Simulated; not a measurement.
# Short-range order in 58SiO₂–18CaO–13BaO–11Na₂O (mol %) glass

A 58SiO₂–18CaO–13BaO–11Na₂O (mol %) glass at 3.33 g/cm³. 102 atoms were melted at 4000 K with the pair potential of Pedone and co-workers (2006) and cooled to 300 K at 50 K/ps. After that cell and atoms were relaxed with LDA, which took the density from 3.06 to 3.33 g/cm³. g(r) compares the number of pairs at each distance with that of a uniform spread of atoms; distances are smeared by 0.07 Å. Other pairs aren't drawn.

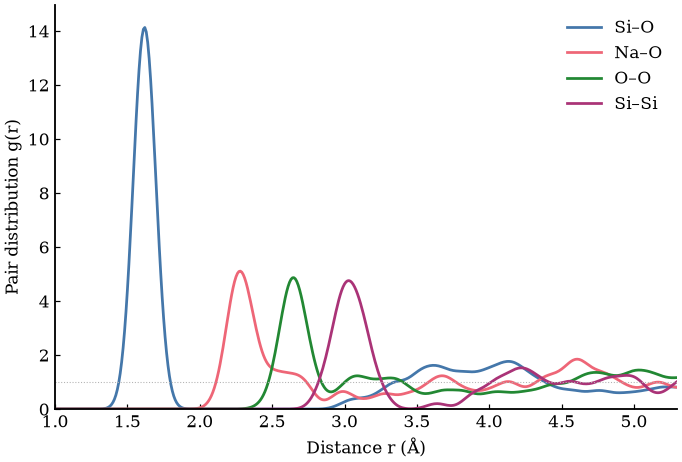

The Si–O bonds average 1.63 Å, with a spread of 0.03 Å, and no Si–O pair lies between 1.71 and 3.00 Å, so neighbours can be counted without a choice of cutoff: every Si atom has four. The first O–O peak is at 2.65 Å, 1.63 times the bond length; in a regular tetrahedron the edge is 1.63 times the distance from the centre to a corner. g(r) of Na–O peaks at 2.3 Å. Counted to 2.9 Å, a Na atom has 5.2 O neighbours on average, and 0.1 Å more makes that 5.6. The curves end at 5.3 Å, half the width of the periodic box.

Unless a measurement is named, the values are calculated.

The run (cell relaxation, LDA, Ba5Na8Ca7Si22O60, 102 atoms, k-mesh 1×1×1, cutoff 420 eV) took 14 min on 4 threads of Arm Neoverse V1, shared host.
